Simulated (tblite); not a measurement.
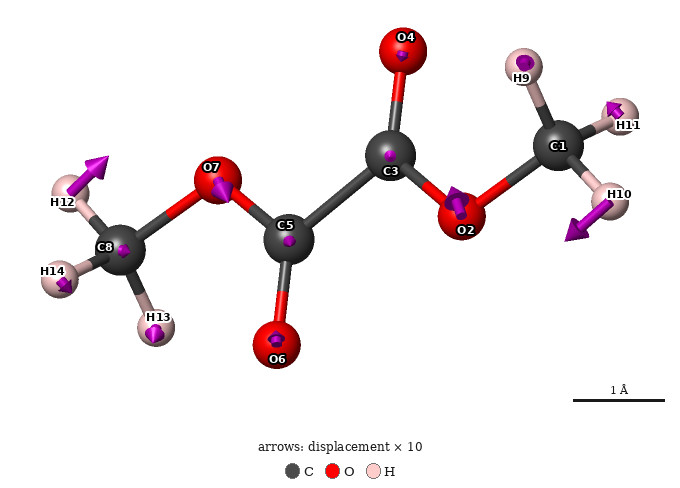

This is a relaxation of C4H6O4. The starting structure is drawn; purple arrows show the displacements, magnified 10 times. The two geometries are superimposed by the best rigid fit.

Style: ball-and-stick. Shown from a free direction.

All numbers below come from GFN2-xTB geometry optimisation, gas phase (tblite). 

**Atoms of which element are displaced furthest, and by how much?**

Hydrogen: up to 0.070 Å, against 0.047 Å for oxygen.

**What did the optimiser do to the structure, and how much energy did it gain?**

The energy falls by 0.125 eV in 16 geometry steps. The atom that moves furthest after the best rigid fit is H10 (0.070 Å). Largest moves by element: H 0.070 Å, O 0.047 Å, C 0.013 Å. Among the contacts that change: O2–C3 1.372 → 1.323 Å, C5–O6 1.228 → 1.201 Å, C5–O7 1.346 → 1.323 Å, C1–H10 1.097 → 1.086 Å. Bond angles that change, for instance: H9–C1–H10 107.9° → 110.8°, C1–O2–C3 113.6° → 116.1°, O2–C1–H10 108.3° → 106.2°.

Timing: the GFN2-xTB geometry optimisation behind this (14 atoms in its input) took 0.07 s (wall time) on one thread of Intel Xeon Platinum 8488C, with a peak memory of 0.18 GiB. The host was shared with other jobs.
